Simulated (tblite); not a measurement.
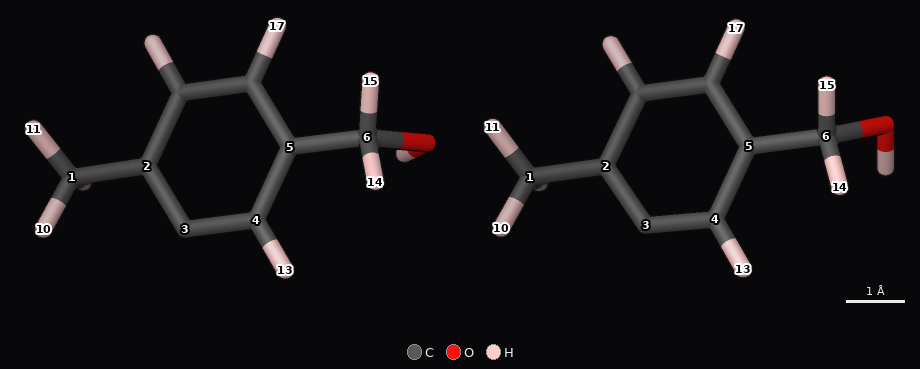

Two geometries of C8H9O (multiplicity 2), drawn at one scale. One is the start of a relaxation, the other its converged end. The picture is a stick view, seen at a tilt.

These are results of GFN2-xTB geometry optimisation, gas phase (tblite 0.8.0), not measurements. 

Q: Which geometry has the lower energy?

A: The right one is the relaxed one. The atom that moves furthest after the best rigid fit is an H atom (0.49 Å). Largest moves by element: H 0.49 Å, O 0.32 Å, C 0.07 Å. Some distances before and after: C–C 1.407 → 1.360 Å, C–C 1.406 → 1.388 Å, C–C 1.513 → 1.498 Å, H–O 0.979 → 0.964 Å. Bond angles that change, for instance: C–C–C 120.3° → 125.9°, C–C–C 120.1° → 115.5°, C–C–C 119.4° → 123.3°. Among other motions, torsion angles change about C–O by about 55°. The energy falls by 4.59 kcal/mol in 77 geometry steps. The run took 0.54 s on 1 thread of AMD EPYC 7B13, on a shared host.
